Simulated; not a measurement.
Abstraction of H: GeH2F2 + SiH2(SeH) → GeHF2 + SiH3(SeH)

Species: GeH2F2 (difluorogermane) `[F][GeH2][F]`, singlet; SiH2(SeH), doublet; GeHF2 `[F][GeH][F]`, doublet; SiH3(SeH), singlet. A radical takes H: the energy is the difference in strength between the Ge–H bond broken and the Si–H bond made.

Shapes, held fixed at every level: PBE0-D4/def2-TZVP. Flexible molecules stand in one conformer, not always the lowest. Programs: an electronic-structure code. The zero-point and thermal change to 298 K, harmonic and unscaled (PBE0-D4/def2-TZVP), is 0.0 kJ/mol.

```tsv
level	kind	ΔH(298 K) (kJ/mol)	less CCSD(T)/def2-TZVPP	core time (sum over the molecules)
MP2/def2-TZVPP	perturbation theory	-9.9	-2.0	–
HF/def2-SVP	Hartree–Fock	-5.1	+2.8	–
PBE-D4/def2-TZVPP	GGA	-16.6	-8.7	14 s
r2SCAN-D4/def2-TZVPP	meta-GGA	-13.0	-5.1	30 s
r2SCAN0-D4/def2-TZVPP	global hybrid	-10.7	-2.8	30 s
wB97X-V/def2-TZVPP	range-separated hybrid	-16.9	-9.0	44 s
CCSD(T)/def2-TZVPP	coupled cluster or CI	-7.9	0.0	4.7 min
```

The highest level, CCSD(T)/def2-TZVPP, gives ΔH(298 K) = -7.9 kJ/mol; the levels span -16.9 to -5.1. The column of differences is taken from that level and isn't an error. No measured value is set beside it here. Open shells run unrestricted. Relativity is left out for Ge, Se. Outer-core shells of Ge, Se are correlated in most correlated rows, in sets that cover them unevenly. Core time is wall time times threads, on shared x86 and Arm servers, and rough.

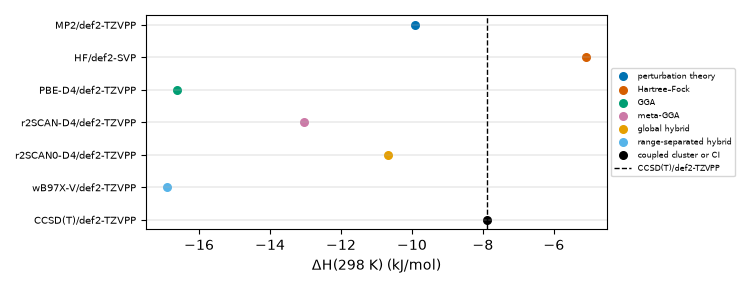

The values of the table, level by level.

Timing: 28 timed runs behind this (inputs of 4 to 6 atoms) took 0.95 s to 1.7 min of wall time each (median 3.4 s), on 2 threads (processor not recorded). Among them: PBE-D4/def2-TZVPP single point (4 runs), 1.1 to 3.3 s each; r2SCAN-D4/def2-TZVPP single point (4 runs), 2 to 7.5 s each; wB97X-V/def2-TZVPP single point (4 runs), 3 to 11 s each; PBE0-D4/def2-TZVP vibrational analysis (4 runs), 23 to 64 s each. The times give a sense of scale, and aren't a controlled comparison. The program was a development build.
